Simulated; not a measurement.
# 2H-MoS2 on Mg(0001): work function and capacitance, part 2 of 6

Aim: how a film of 2H-MoS2 changes the work function of Mg(0001), and how thick it looks to a field.

Plane-wave DFT, PBE-D3(BJ), built-in PAW (set soft_1); PAW set soft_1 (the session's first sound run).

So far, work function, upper face (eV): step 2 (the bare metal) 3.80.

## (3) Film on the metal, relaxed, 7 atoms, units 1

System of this step: 1 unit of 2H-MoS2 on Mg(0001). The cell holds 7 atoms: 4 Mg, 2 S and 1 Mo. Its edges and angles: a = 3.180 Å, b = 3.180 Å, c = 32.241 Å, α = 90.0°, β = 90.0°, γ = 120.0°. Regions: metal, 4 atoms (4 Mg); film, 3 atoms (2 S and 1 Mo). Vacuum lies along c.

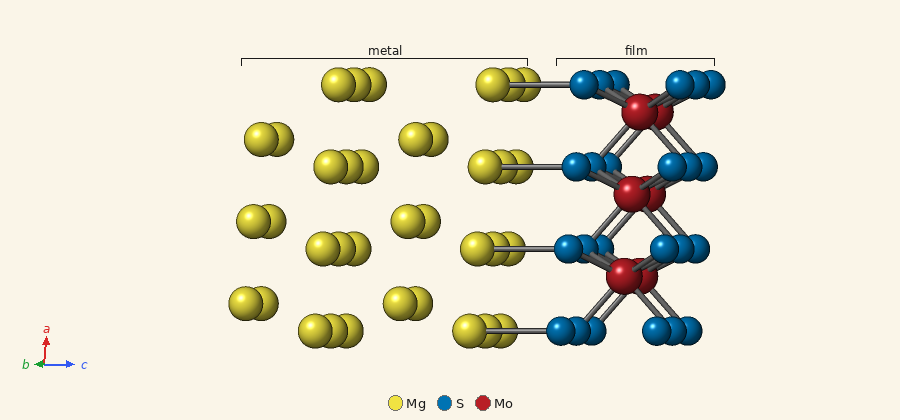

The cell of this step (magnesium yellow, sulfur blue, molybdenum red). Bonds to atoms that aren't drawn are left out. 3×2×1 cells are drawn. Some periodic images of atoms are drawn too.

The structure is relaxed first, because levels and dipoles at a surface follow the positions of the outer atoms.

input.yaml

```yaml
crystal:
  lattice:
    - [3.18, 0.0, 0.0]
    - [-1.59, 2.753960784, 0.0]
    - [0.0, 0.0, 32.2411178191]
  atoms:
    - { symbol: Mg, position: [0.33333333, 0.66666667, 0.279146649] }
    - { symbol: Mg, position: [0.0, 0.0, 0.3606008149] }
    - { symbol: Mg, position: [0.33333333, 0.66666667, 0.4420549809] }
    - { symbol: Mg, position: [0.0, 0.0, 0.5235091468] }
    - { symbol: S, position: [0.0, 0.0, 0.6196596592] }
    - { symbol: Mo, position: [0.66666667, 0.33333333, 0.6702565051] }
    - { symbol: S, position: [0.0, 0.0, 0.720853351] }
kpoints:
  mp_grid: { grid: [12, 12, 1] }
hamiltonian:
  xc: pbe
  dispersion: d3bj
  pseudopotentials: { kind: paw, paw: { folder: soft_1 } }
scf:
  occupations: { method: fermi_dirac, width: 0.1 }
  convergence: { dr2_threshold: 1.0e-09 }
efield:
  axis: 3
  dipole_correction: true
  ramp_position: 0.97
  ramp_width: 0.06
relax:
  f_tol: 0.005
  max_steps: 90
  constraints: [{ sites: [0, 1] }]
output:
  write_potential: true
  write_density: true
  volumetric_format: npy
```

Command:

```console
$ dft run input.yaml --threads 4 --pin off --max-ram 8192MiB --backend cpu --events-out ev --progress --plain --runs-dir out
```

Numbers of over 12 decimals in the logs are rounded to 6 here.

Output:

```text
[...]
Crystal: 7 atoms, lattice volume = 282.355 Å³
Basis set: ecut = 420 eV, 5543 PW (Γ), exchange–correlation on 48×48×432 points (8 copies of the dense FFT grid, shifted against one another)
Bands: 40, of which v1, the nominal top of the filled ones, is band 33 counted from 1 (32 counted from 0)
Symmetry: 6 space group operations
[...]
k-points: 19 of 144 (time reversal used)
[...]
SCF iter   1: F=—  HF=-14461.249157 eV  |F-HF|=—  |Δ(HF+E_count)|=         —  Δρ=4.00e-2  dr2=8.22e0  ethr=3.10e-3  p=0.000 e·Å  D=2.61e-9 V/Å  ΔV_dip=-0.00 eV  dr2_dipole=1.64e-1  V_vac-E_F(+/−)=4.76/4.76 eV  ⟨swp⟩=11.3  Hψ=4304  notcnv=0
[...]
SCF iter  13: F=-14459.616711 eV  HF=-14459.616711 eV  |F-HF|=1.22e-10  |Δ(HF+E_count)|=   1.04e-9  Δρ=1.45e-7  dr2=1.55e-10  ethr=1.52e-12  p=-0.040 e·Å  D=-2.58e-2 V/Å  ΔV_dip=0.83 eV  dr2_dipole=1.17e-11  V_vac-E_F(+/−)=4.63/3.80 eV  ⟨swp⟩=7.1  Hψ=4399  notcnv=0
SCF 1 converged in 13 iterations: F = -14459.616711 eV  dr2 = 1.55e-10
[...]
relax step   1: F+E_penalty+E_count = -14459.61671113 eV  Δ(F+E_penalty+E_count) = +0.000e0 eV  max|allowed force component| = 1.200e0 eV/Å  Δτ_max = 0.0000 Å  (13 SCF iters, accepted)
[...]
SCF iter  10: F=-14459.712014 eV  HF=-14459.712014 eV  |F-HF|=4.57e-10  |Δ(HF+E_count)|=  2.24e-10  Δρ=2.35e-7  dr2=2.33e-10  ethr=1.52e-12  p=-0.035 e·Å  D=-2.22e-2 V/Å  ΔV_dip=0.72 eV  dr2_dipole=3.26e-11  V_vac-E_F(+/−)=4.52/3.80 eV  ⟨swp⟩=9.3  Hψ=4564  notcnv=0
SCF 2 converged in 10 iterations: F = -14459.712014 eV  dr2 = 2.33e-10
[...]
relax step   2: F+E_penalty+E_count = -14459.71201439 eV  Δ(F+E_penalty+E_count) = -9.530e-2 eV  max|allowed force component| = 6.042e-1 eV/Å  Δτ_max = 0.1942 Å  (10 SCF iters, accepted)
SCF iter   1: F=—  HF=-14459.812766 eV  |F-HF|=—  |Δ(HF+E_count)|=         —  Δρ=9.96e-3  dr2=2.35e-1  ethr=2.80e-3  p=-0.035 e·Å  D=-2.22e-2 V/Å  ΔV_dip=0.72 eV  dr2_dipole=1.46e-5  V_vac-E_F(+/−)=4.52/3.81 eV  ⟨swp⟩=5.5  Hψ=2174  notcnv=0
[...]
SCF iter  10: F=-14459.773554 eV  HF=-14459.773554 eV  |F-HF|=1.14e-9  |Δ(HF+E_count)|=   6.61e-9  Δρ=2.76e-7  dr2=3.95e-10  ethr=1.52e-12  p=-0.035 e·Å  D=-2.27e-2 V/Å  ΔV_dip=0.73 eV  dr2_dipole=1.43e-10  V_vac-E_F(+/−)=4.53/3.80 eV  ⟨swp⟩=9.0  Hψ=4412  notcnv=0
SCF 3 converged in 10 iterations: F = -14459.773554 eV  dr2 = 3.95e-10
relax step   3: F+E_penalty+E_count = -14459.77355426 eV  Δ(F+E_penalty+E_count) = -6.154e-2 eV  max|allowed force component| = 2.882e-1 eV/Å  Δτ_max = 0.1939 Å  (10 SCF iters, accepted)
[...]
relax step   4: F+E_penalty+E_count = -14459.78880245 eV  Δ(F+E_penalty+E_count) = -1.525e-2 eV  max|allowed force component| = 1.812e-1 eV/Å  Δτ_max = 0.0956 Å  (10 SCF iters, accepted)
[...]
relax step   5: F+E_penalty+E_count = -14459.80560501 eV  Δ(F+E_penalty+E_count) = -1.680e-2 eV  max|allowed force component| = 1.777e-1 eV/Å  Δτ_max = 0.1938 Å  (11 SCF iters, accepted)
[...]
relax step   6: F+E_penalty+E_count = -14459.82000792 eV  Δ(F+E_penalty+E_count) = -1.440e-2 eV  max|allowed force component| = 6.339e-2 eV/Å  Δτ_max = 0.1906 Å  (10 SCF iters, accepted)
[...]
relax step   7: F+E_penalty+E_count = -14459.82134933 eV  Δ(F+E_penalty+E_count) = -1.341e-3 eV  max|allowed force component| = 1.897e-2 eV/Å  Δτ_max = 0.0915 Å  (10 SCF iters, accepted)
[...]
relax step   8: F+E_penalty+E_count = -14459.82096541 eV  Δ(F+E_penalty+E_count) = +3.839e-4 eV  max|allowed force component| = 5.234e-2 eV/Å  Δτ_max = 0.0199 Å  (8 SCF iters, rejected (line search))
[...]
relax step   9: F+E_penalty+E_count = -14459.82144785 eV  Δ(F+E_penalty+E_count) = -9.852e-5 eV  max|allowed force component| = 1.207e-3 eV/Å  Δτ_max = 0.0083 Å  (8 SCF iters, accepted)
SCF iter   1: F=—  HF=-14459.821443 eV  |F-HF|=—  |Δ(HF+E_count)|=         —  Δρ=3.59e-4  dr2=2.97e-4  ethr=1.03e-5  p=-0.040 e·Å  D=-2.58e-2 V/Å  ΔV_dip=0.83 eV  dr2_dipole=8.16e-7  V_vac-E_F(+/−)=4.54/3.71 eV  ⟨swp⟩=2.3  Hψ=1448  notcnv=0
[...]
SCF iter   8: F=-14459.821456 eV  HF=-14459.821456 eV  |F-HF|=3.82e-10  |Δ(HF+E_count)|=   1.40e-9  Δρ=1.09e-7  dr2=9.84e-11  ethr=1.52e-12  p=-0.040 e·Å  D=-2.57e-2 V/Å  ΔV_dip=0.83 eV  dr2_dipole=9.48e-14  V_vac-E_F(+/−)=4.54/3.71 eV  ⟨swp⟩=8.9  Hψ=4328  notcnv=0
SCF 10 converged in 8 iterations: F = -14459.821456 eV  dr2 = 9.84e-11
relax step  10: F+E_penalty+E_count = -14459.82145557 eV  Δ(F+E_penalty+E_count) = -7.721e-6 eV  max|allowed force component| = 1.679e-4 eV/Å  Δτ_max = 0.0063 Å  (8 SCF iters, accepted)
NSCF: frozen V_eff on 19 k-points
[...]
SCF converged after 8 iterations
Free energy (F): -14459.821456 eV
[...]
Internal energy: -14459.717973 eV  (E = F + TS)
E sigma→0 (E₀):  -14459.769714 eV
Entropy (-TS):   -0.103482 eV (-14.783 meV/atom)
Fermi energy:    2.075439 eV
Dipole field:    D = -0.025732 V/Å  (p = -0.040152 e·Å, saw-weighted, corrected)
Work function:   Φ+ = 4.5397 eV   Φ− = 3.7101 eV
[...]
--- Forces (eV/Å), atoms counted from 1 ---
  atom   1  Mg     0.00000000    -0.00000000     0.05326351
  atom   2  Mg    -0.00000000     0.00000000    -0.05306215
  atom   3  Mg     0.00000000    -0.00000000    -0.00016788
  atom   4  Mg     0.00000000     0.00000000    -0.00004493
  atom   5  S      0.00000000     0.00000000    -0.00003797
  atom   6  Mo    -0.00000000     0.00000000    -0.00004303
  atom   7  S      0.00000000    -0.00000000     0.00009757
  max |Σ_I F_I| component: 5.12e-6 eV/Å
--- Band table (eV; the first three rows and the last of 19) ---
  k-point 0: bands = [... 29 lower, -0.9468, -0.9468, -0.1959, 0.4375, 2.0301, 3.1401, 3.1401, 3.5484, ... 3 higher]
  k-point 1: bands = [... 29 lower, -1.1112, -0.9652, -0.0573, 0.4427, 2.0395, 3.0206, 3.1937, 3.3171, ... 3 higher]
  k-point 2: bands = [... 29 lower, -1.4835, -0.9758, 0.1059, 0.4402, 2.0157, 2.9976, 3.0392, 3.1681, ... 3 higher]
  k-point 18: bands = [... 29 lower, 1.6722, 1.7052, 1.7132, 2.2562, 2.2658, 2.4303, 2.4574, 3.4406, ... 3 higher]
--- Relaxed structure (10 steps of the walk, 9 accepted, 0 SCFs on fresh bases) ---
  F+E_penalty+E_count = -14459.82145557 eV   max|allowed force component| = 1.679e-4 eV/Å
  atoms:
    - { symbol: Mg, position: [0.333333, 0.666667, 0.279147] }
[...]
- { symbol: Mg, position: [0.333333, 0.666667, 0.438976] }
    - { symbol: Mg, position: [-2.840396268337389e-17, 1.925897085432574e-17, 0.517062] }
    - { symbol: S, position: [-4.625261444742601e-17, 1.9258970854325734e-17, 0.597356] }
    - { symbol: Mo, position: [0.666667, 0.333333, 0.646366] }
    - { symbol: S, position: [-5.061494427424586e-17, 1.9258970854325727e-17, 0.694674] }
```

It took 17 s on 4 threads of AMD EPYC 9B45 (Zen 5), shared host; peak memory 0.73 GiB.

Step by step:

| step | energy less that of the first step (eV) | largest force component (eV/Å) |
| --- | --- | --- |
| 1 | 0.0000 | 1.1996 |
| 2 | -0.0953 | 0.6042 |
| 3 | -0.1568 | 0.2882 |
| 4 | -0.1721 | 0.1812 |
| 5 | -0.1889 | 0.1777 |
| 6 | -0.2033 | 0.0634 |
| 7 | -0.2046 | 0.0190 |
| 8 | -0.2043 | 0.0523 |
| 9 | -0.2047 | 0.0012 |
| 10 | -0.2047 | 0.0002 |

Relaxation step 8 was tried and not accepted.

The run keeps the 6 symmetry operations that it works with, so distortions that break them were not tested.

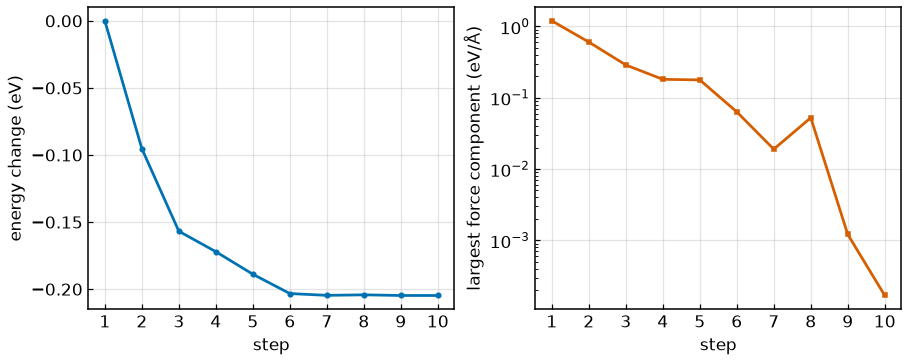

Energy and largest force along the relaxation.

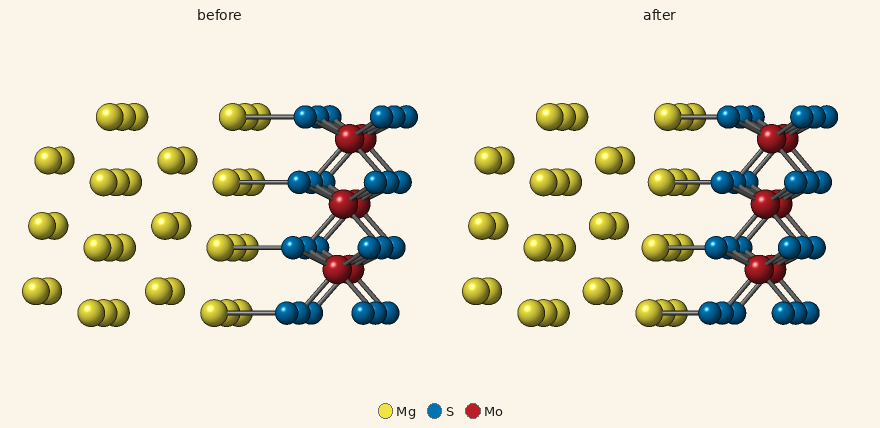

The structure before and after the relaxation, drawn at the same scale. Bonds to atoms that aren't drawn are left out.

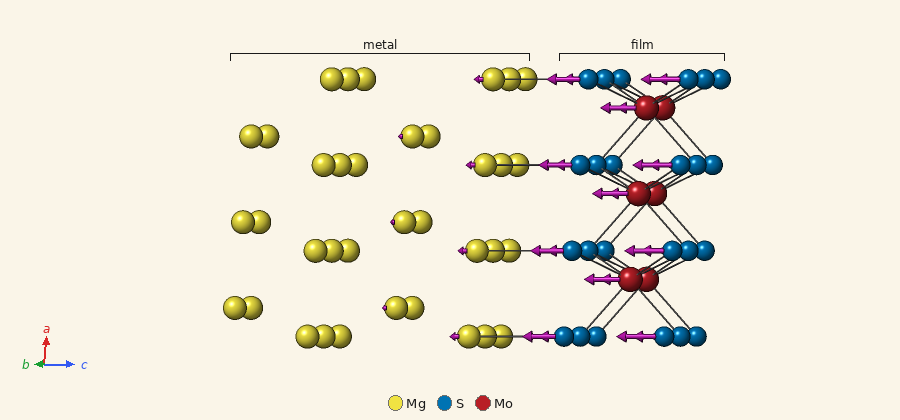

Displacements in the relaxation, exaggerated; the longest in the cell stands for 0.84 Å. Bonds to atoms that aren't drawn are left out. 3×2×1 cells are drawn. Some periodic images of atoms are drawn too.

The atoms that moved most (Å):

| atom | dx | dy | dz | length |
| --- | --- | --- | --- | --- |
| S7 | 0.000 | 0.000 | -0.844 | 0.844 |
| Mo6 | 0.000 | 0.000 | -0.770 | 0.770 |
| S5 | 0.000 | 0.000 | -0.719 | 0.719 |
| Mg4 | 0.000 | 0.000 | -0.208 | 0.208 |
| Mg3 | 0.000 | 0.000 | -0.099 | 0.099 |

The relaxed structure:

```cif
data_structure
_symmetry_space_group_name_H-M 'P 1'
_symmetry_Int_Tables_number 1
_cell_length_a 3.1800
_cell_length_b 3.1800
_cell_length_c 32.2411
_cell_angle_alpha 90.000
_cell_angle_beta 90.000
_cell_angle_gamma 120.000
_cell_volume 282.35
loop_
_atom_site_label
_atom_site_type_symbol
_atom_site_fract_x
_atom_site_fract_y
_atom_site_fract_z
_atom_site_occupancy
Mg1 Mg 0.33333 0.66667 0.27915 1
Mg2 Mg 0.00000 0.00000 0.36060 1
Mg3 Mg 0.33333 0.66667 0.43898 1
Mg4 Mg 0.00000 0.00000 0.51706 1
S5 S 0.00000 0.00000 0.59736 1
Mo6 Mo 0.66667 0.33333 0.64637 1
S7 S 0.00000 0.00000 0.69467 1
```

Numbers from this step:

```yaml
energy_at_zero_smearing: -14459.7697 eV
work_function_upper_face: 4.540 eV
work_function_lower_face: 3.710 eV
dipole_along_the_normal: -0.04015 e·Å
step_between_the_vacuum_levels: 0.8296 eV
```

Running mean over 2.626 and then 6.263 Å of the planar mean; the ramp of the sawtooth is left out. Electron's electrostatic potential energy less the Fermi level against z:

| z (Å) | electron's electrostatic potential energy less the Fermi level (eV) |
| --- | --- |
| 4 | 3.60 |
| 6 | 1.62 |
| 8 | -1.08 |
| 10 | -3.78 |
| 12 | -4.88 |
| 14 | -4.97 |
| 16 | -4.86 |
| 18 | -6.75 |
| 20 | -7.75 |
| 22 | -5.62 |
| 24 | -0.985 |
| 26 | 3.48 |
| 28 | 4.52 |

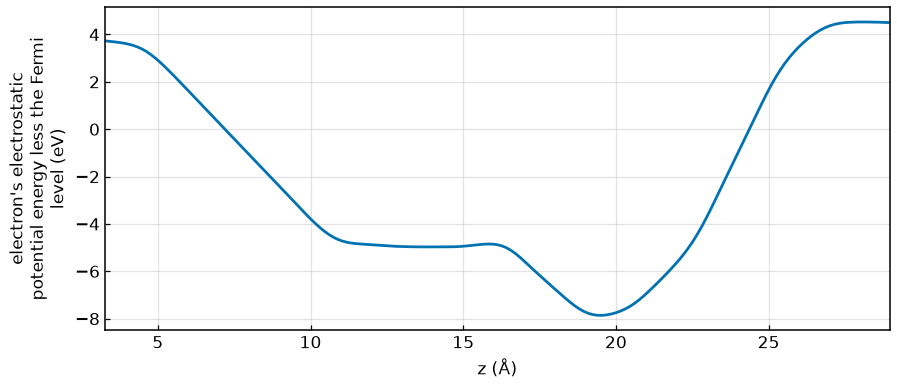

Electron's electrostatic potential energy less the Fermi level against z.

The relaxation took 10 steps and lowered the energy by 0.20 eV; the largest force on the free atoms ends at 1.7e-4 eV/Å.

The work function is now 4.54 eV, +0.74 eV from the bare metal.

## (4) Atoms held, 7 atoms, units 1, field 0.1 V/Å

A sawtooth potential applies the field, turning back in the middle of the vacuum. With the dipole correction the typed value is the field outside the slab. The induced dipole is small, so the SCF threshold is tight.

input.yaml, the sections that differ from step 3:

```yaml
crystal:
  lattice:
    - [3.18, 0.0, 0.0]
    - [-1.59, 2.753960784, 0.0]
    - [0.0, 0.0, 32.2411178191]
  atoms:
    - { symbol: Mg, position: [0.3333333333, 0.6666666667, 0.279146649] }
    - { symbol: Mg, position: [0.0, 0.0, 0.3606008149] }
    - { symbol: Mg, position: [0.3333333333, 0.6666666667, 0.4389755908] }
    - { symbol: Mg, position: [0.0, 0.0, 0.5170621806] }
    - { symbol: S, position: [0.0, 0.0, 0.5973560147] }
    - { symbol: Mo, position: [0.6666666667, 0.3333333333, 0.6463655846] }
    - { symbol: S, position: [0.0, 0.0, 0.6946742283] }
scf:
  occupations: { method: fermi_dirac, width: 0.1 }
  convergence: { dr2_threshold: 1.0e-10 }
efield:
  axis: 3
  dipole_correction: true
  ramp_position: 0.9351
  ramp_width: 0.0926
  amplitude: 0.1
# kpoints, hamiltonian, output: as in step 3
# relax: removed
```

Output:

```text
[...]
Crystal: 7 atoms, lattice volume = 282.355 Å³
Basis set: ecut = 420 eV, 5543 PW (Γ)
Bands: 40, of which v1, the nominal top of the filled ones, is band 33 counted from 1 (32 counted from 0)
Symmetry: 6 space group operations
[...]
k-points: 19 of 144 (time reversal used)
[...]
SCF iter   1: F=—  HF=-14461.344865 eV  |F-HF|=—  |Δ(HF+E_count)|=         —  Δρ=3.92e-2  dr2=8.13e0  ethr=3.10e-3  p=0.078 e·Å  D=4.97e-2 V/Å  ΔV_dip=-1.60 eV  dr2_dipole=7.36e-2  V_vac-E_F(+/−)=5.36/4.11 eV  ⟨swp⟩=12.3  Hψ=4448  notcnv=0
[...]
SCF iter  14: F=-14459.821446 eV  HF=-14459.821446 eV  |F-HF|=7.28e-12  |Δ(HF+E_count)|=  6.00e-11  Δρ=7.87e-8  dr2=4.00e-11  ethr=1.00e-12  p=0.039 e·Å  D=2.50e-2 V/Å  ΔV_dip=-0.81 eV  dr2_dipole=4.80e-13  V_vac-E_F(+/−)=5.15/3.10 eV  ⟨swp⟩=6.5  Hψ=2222  notcnv=0
SCF 1 converged in 14 iterations: F = -14459.821446 eV  dr2 = 4.00e-11
[...]
SCF converged after 14 iterations
Free energy (F): -14459.821446 eV
[...]
Internal energy: -14459.718460 eV  (E = F + TS)
E sigma→0 (E₀):  -14459.769953 eV
Entropy (-TS):   -0.102986 eV (-14.712 meV/atom)
Fermi energy:    2.072238 eV
Dipole field:    D = 0.024985 V/Å  (p = 0.038987 e·Å, saw-weighted, corrected)
Work function:   not extracted (applied field tilts the vacuum); planar V_es + V_field profile in the machine report
[...]
--- Band table (eV; the first three rows and the last of 19) ---
  k-point 0: bands = [... 29 lower, -0.9425, -0.9425, -0.1959, 0.4434, 2.0189, 3.1424, 3.1424, 3.5565, ... 3 higher]
  k-point 1: bands = [... 29 lower, -1.1069, -0.9623, -0.0559, 0.4476, 2.0297, 3.0202, 3.1959, 3.3264, ... 3 higher]
  k-point 2: bands = [... 29 lower, -1.4779, -0.9728, 0.1146, 0.4362, 2.0105, 2.9989, 3.0430, 3.1728, ... 3 higher]
  k-point 18: bands = [... 29 lower, 1.6698, 1.7027, 1.7108, 2.2552, 2.2687, 2.4279, 2.4541, 3.4452, ... 3 higher]
```

The job ended after 3.1 s (4 threads; peak memory 0.68 GiB).

Reading the cycles: dr2 is the Hartree energy of the density residual (eV), the measure of convergence; HF is the Harris–Foulkes estimate of the energy, which meets the free energy F at convergence.

Numbers from this step:

| Quantity | Value |
| --- | --- |
| energy at zero smearing | -14459.7700 eV |
| dipole along the normal | 0.03899 e·Å |

The dipole is 0.0390 e·Å.

## (5) Single point, 7 atoms, units 1, field -0.1 V/Å

input.yaml: that of step 4 with these lines changed.

```diff
@@ -27,3 +27,3 @@
   ramp_width: 0.0926
-  amplitude: 0.1
+  amplitude: -0.1
 output:
```

Output:

```text
[...]
Crystal: 7 atoms, lattice volume = 282.355 Å³
Basis set: ecut = 420 eV, 5543 PW (Γ)
Bands: 40, of which v1, the nominal top of the filled ones, is band 33 counted from 1 (32 counted from 0)
Symmetry: 6 space group operations
[...]
k-points: 19 of 144 (time reversal used)
[...]
SCF iter   1: F=—  HF=-14461.358642 eV  |F-HF|=—  |Δ(HF+E_count)|=         —  Δρ=3.92e-2  dr2=8.22e0  ethr=3.10e-3  p=-0.077 e·Å  D=-4.96e-2 V/Å  ΔV_dip=1.60 eV  dr2_dipole=8.24e-2  V_vac-E_F(+/−)=4.10/5.39 eV  ⟨swp⟩=12.5  Hψ=4481  notcnv=0
[...]
SCF iter  13: F=-14459.829470 eV  HF=-14459.829470 eV  |F-HF|=2.18e-11  |Δ(HF+E_count)|=  1.20e-10  Δρ=1.03e-7  dr2=4.42e-11  ethr=1.00e-12  p=-0.119 e·Å  D=-7.64e-2 V/Å  ΔV_dip=2.46 eV  dr2_dipole=1.29e-13  V_vac-E_F(+/−)=3.86/4.28 eV  ⟨swp⟩=4.7  Hψ=2768  notcnv=0
SCF 1 converged in 13 iterations: F = -14459.829470 eV  dr2 = 4.42e-11
[...]
SCF converged after 13 iterations
Free energy (F): -14459.829470 eV
[...]
Internal energy: -14459.725506 eV  (E = F + TS)
E sigma→0 (E₀):  -14459.777488 eV
Entropy (-TS):   -0.103964 eV (-14.852 meV/atom)
Fermi energy:    2.108135 eV
Dipole field:    D = -0.076350 V/Å  (p = -0.119136 e·Å, saw-weighted, corrected)
Work function:   not extracted (applied field tilts the vacuum); planar V_es + V_field profile in the machine report
[...]
--- Band table (eV; the first three rows and the last of 19) ---
  k-point 0: bands = [... 29 lower, -0.9213, -0.9213, -0.1666, 0.4617, 2.0706, 3.1674, 3.1674, 3.5700, ... 3 higher]
  k-point 1: bands = [... 29 lower, -1.0859, -0.9384, -0.0293, 0.4678, 2.0786, 3.0505, 3.2212, 3.3374, ... 3 higher]
  k-point 2: bands = [... 29 lower, -1.4593, -0.9491, 0.1268, 0.4740, 2.0504, 3.0250, 3.0650, 3.1938, ... 3 higher]
  k-point 18: bands = [... 29 lower, 1.7042, 1.7371, 1.7450, 2.2868, 2.2925, 2.4622, 2.4903, 3.4656, ... 3 higher]
```

Elapsed: 3 s, on 4 threads; peak memory 0.71 GiB.

Numbers from this step:

| Quantity | Value |
| --- | --- |
| energy at zero smearing | -14459.7775 eV |
| dipole along the normal | -0.1191 e·Å |

The dipole is -0.119 e·Å.

[end of part 2 of 6]

[Logs are printed without paths, hosts, clocks, repeated set-up lines and the standing remarks that a program may print on its own settings, such as how far it seeks lower states.]

[Hosts, paths, dates, database ids (printed as entryN), source tags and the programs' standing remarks are cut or masked in the printed files.]

[Maps of the electrostatic potential energy from the program leave out the sawtooth potential of an applied field or a dipole correction, so their vacuum need not be flat; planar profiles and work functions include it.]
